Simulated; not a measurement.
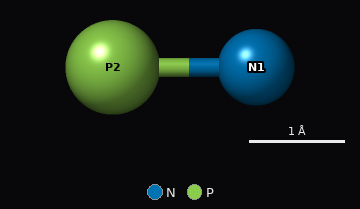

**Figure 1.** The input geometry (ball-and-stick view, seen on its broad side; atoms are numbered from 1 in the order of the input).

Run report: PN, frequency calculation

PN (phosphorous nitride), SMILES N#P, computed with PBE/def2-SVP, RKS.

The geometry was optimised with PBE/def2-SVP. Figures and captions count atoms from 1; the log counts them from 0 in places.

## Input file
```yaml
basis:
  gaussian:
    orbitals: def2-SVP
crystal:
  periodic: [false, false, false]
  atoms:
    - {symbol: "N", position_ang: [0.000000, 0.000000, -0.009618]}
    - {symbol: P, position_ang: [-0.000000, -0.000000, 1.500484]}
hamiltonian:
  xc: pbe
phonons:
  temperatures: {t_min: 298.15, t_max: 298.15, t_step: 1}
```

Run on 1 thread of Arm Neoverse V1, 24 GiB of memory available, shared host.

Launch command:
```bash
dft run in.yaml --threads 1 --pin off --max-ram 3480MiB --events-out events.jsonl --progress --plain --runs-dir runs
```

## What the program printed
```
Functional definition: PBE
  name "PBE"
  parameter kappa = 0.804
  parameter beta = 0.06672455060314922
  exchange = pbe_x(kappa = kappa, mu = beta*pi^2/3)
  correlation = pbe_c(beta = beta)
379 factors; their error is unknown
mean field evaluation 1: about -10753.8253 eV, gradient 7.5e1 eV
mean field evaluation 2: about -10650.7054 eV, gradient 1.6e2 eV
mean field evaluation 4: about -10767.2516 eV, gradient 7.9e0 eV
mean field evaluation 8: about -10767.4654 eV, gradient 1.0e-1 eV
mean field evaluation 16: about -10767.4503 eV, gradient 1.0e-5 eV
mean field -10767.45030483 eV, -395.6965002625 hartree, gradient 4.1e-6 eV, S^2 0.000000; 0 other end points of the search recorded, 0 dependent functions left out
the calculation of the forces begins
reference -10767.45032198 eV, -395.6965008929 hartree; 11, 11 occupied and 21, 21 virtual orbitals, 379 factors
these checks for a lower state are left out or cut short: stability, starts, cluster_reference, orbital_swaps, neighbouring_geometries, increment
379 factors; their error is unknown
mean field -10767.45030483 eV, -395.6965002625 hartree, gradient 3.2e-7 eV, S^2 0.000000; 0 other end points of the search recorded, 0 dependent functions left out
the calculation of the forces begins
reference -10767.45032198 eV, -395.6965008929 hartree; 11, 11 occupied and 21, 21 virtual orbitals, 379 factors
these checks for a lower state are left out or cut short: stability, starts, cluster_reference, orbital_swaps, neighbouring_geometries, increment
379 factors; their error is unknown
mean field evaluation 32: about -10767.4503 eV, gradient 3.2e-7 eV
mean field -10767.45030483 eV, -395.6965002625 hartree, gradient 3.2e-7 eV, S^2 0.000000; 0 other end points of the search recorded, 0 dependent functions left out
the calculation of the forces begins
reference -10767.45032198 eV, -395.6965008929 hartree; 11, 11 occupied and 21, 21 virtual orbitals, 379 factors
these checks for a lower state are left out or cut short: stability, starts, cluster_reference, orbital_swaps, neighbouring_geometries, increment
379 factors; their error is unknown
mean field -10767.45030483 eV, -395.6965002625 hartree, gradient 3.2e-7 eV, S^2 0.000000; 0 other end points of the search recorded, 0 dependent functions left out
the calculation of the forces begins
reference -10767.45032198 eV, -395.6965008929 hartree; 11, 11 occupied and 21, 21 virtual orbitals, 379 factors
these checks for a lower state are left out or cut short: stability, starts, cluster_reference, orbital_swaps, neighbouring_geometries, increment
379 factors; their error is unknown
mean field -10767.45030483 eV, -395.6965002625 hartree, gradient 3.2e-7 eV, S^2 0.000000; 0 other end points of the search recorded, 0 dependent functions left out
the calculation of the forces begins
reference -10767.45032198 eV, -395.6965008929 hartree; 11, 11 occupied and 21, 21 virtual orbitals, 379 factors
these checks for a lower state are left out or cut short: stability, starts, cluster_reference, orbital_swaps, neighbouring_geometries, increment
379 factors; their error is unknown
mean field -10767.45010471 eV, -395.6964929081 hartree, gradient 4.4e-7 eV, S^2 0.000000; 0 other end points of the search recorded, 0 dependent functions left out
the calculation of the forces begins
reference -10767.45012186 eV, -395.6964935387 hartree; 11, 11 occupied and 21, 21 virtual orbitals, 379 factors
these checks for a lower state are left out or cut short: stability, starts, cluster_reference, orbital_swaps, neighbouring_geometries, increment
379 factors; their error is unknown
mean field -10767.45010794 eV, -395.6964930270 hartree, gradient 4.4e-7 eV, S^2 0.000000; 0 other end points of the search recorded, 0 dependent functions left out
the calculation of the forces begins
reference -10767.45012509 eV, -395.6964936573 hartree; 11, 11 occupied and 21, 21 virtual orbitals, 379 factors
these checks for a lower state are left out or cut short: stability, starts, cluster_reference, orbital_swaps, neighbouring_geometries, increment
379 factors; their error is unknown
mean field evaluation 64: about -10767.4503 eV, gradient 1.0e-1 eV
mean field -10767.45030483 eV, -395.6965002625 hartree, gradient 3.2e-7 eV, S^2 0.000000; 0 other end points of the search recorded, 0 dependent functions left out
the calculation of the forces begins
reference -10767.45032198 eV, -395.6965008929 hartree; 11, 11 occupied and 21, 21 virtual orbitals, 379 factors
these checks for a lower state are left out or cut short: stability, starts, cluster_reference, orbital_swaps, neighbouring_geometries, increment
379 factors; their error is unknown
mean field -10767.45030483 eV, -395.6965002625 hartree, gradient 3.2e-7 eV, S^2 0.000000; 0 other end points of the search recorded, 0 dependent functions left out
the calculation of the forces begins
reference -10767.45032198 eV, -395.6965008929 hartree; 11, 11 occupied and 21, 21 virtual orbitals, 379 factors
these checks for a lower state are left out or cut short: stability, starts, cluster_reference, orbital_swaps, neighbouring_geometries, increment
379 factors; their error is unknown
mean field -10767.45030483 eV, -395.6965002625 hartree, gradient 3.2e-7 eV, S^2 0.000000; 0 other end points of the search recorded, 0 dependent functions left out
the calculation of the forces begins
reference -10767.45032198 eV, -395.6965008929 hartree; 11, 11 occupied and 21, 21 virtual orbitals, 379 factors
these checks for a lower state are left out or cut short: stability, starts, cluster_reference, orbital_swaps, neighbouring_geometries, increment
379 factors; their error is unknown
mean field -10767.45030483 eV, -395.6965002625 hartree, gradient 3.2e-7 eV, S^2 0.000000; 0 other end points of the search recorded, 0 dependent functions left out
the calculation of the forces begins
reference -10767.45032198 eV, -395.6965008929 hartree; 11, 11 occupied and 21, 21 virtual orbitals, 379 factors
these checks for a lower state are left out or cut short: stability, starts, cluster_reference, orbital_swaps, neighbouring_geometries, increment
379 factors; their error is unknown
mean field evaluation 96: about -10767.4501 eV, gradient 4.5e-7 eV
mean field -10767.45010794 eV, -395.6964930270 hartree, gradient 4.4e-7 eV, S^2 0.000000; 0 other end points of the search recorded, 0 dependent functions left out
the calculation of the forces begins
reference -10767.45012509 eV, -395.6964936573 hartree; 11, 11 occupied and 21, 21 virtual orbitals, 379 factors
these checks for a lower state are left out or cut short: stability, starts, cluster_reference, orbital_swaps, neighbouring_geometries, increment
379 factors; their error is unknown
mean field -10767.45010471 eV, -395.6964929081 hartree, gradient 4.4e-7 eV, S^2 0.000000; 0 other end points of the search recorded, 0 dependent functions left out
the calculation of the forces begins
reference -10767.45012186 eV, -395.6964935387 hartree; 11, 11 occupied and 21, 21 virtual orbitals, 379 factors
Total energy: -10767.45032198 eV, -395.6965008929 hartree
Atom 0 at     0.000000     0.000000    -0.009618 Å, force    -0.000000    -0.000000    -0.000269 eV/Å
Atom 1 at     0.000000     0.000000     1.500484 Å, force     0.000000     0.000000     0.000269 eV/Å
Dipole moment:     0.000000    -0.000000     0.485532 e Å
Vibrations: 1338.25 cm⁻¹, zero-point energy 0.082961 eV
```

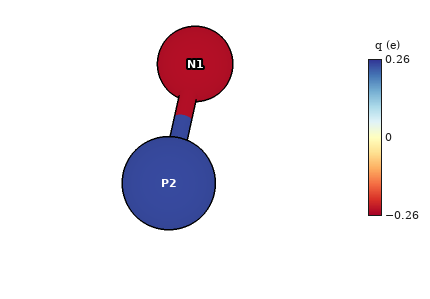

**Figure 2.** Mulliken charges, as the colour of each atom (ball-and-stick view, seen at an oblique angle; atoms are numbered from 1 in the order of the input). By element: N −0.24 and P +0.24 e.

## Key numbers

- outcome: converged
- total energy: −395.696501 hartree
- basis functions: 32
- largest force: 0.000 eV/Å
- zero-point energy: 0.003049 hartree
- dipole moment: 2.33 D
- wavenumbers, lowest and highest: 1338 cm⁻¹
- wall time: 3.3 s
- peak memory: 0.081 GiB
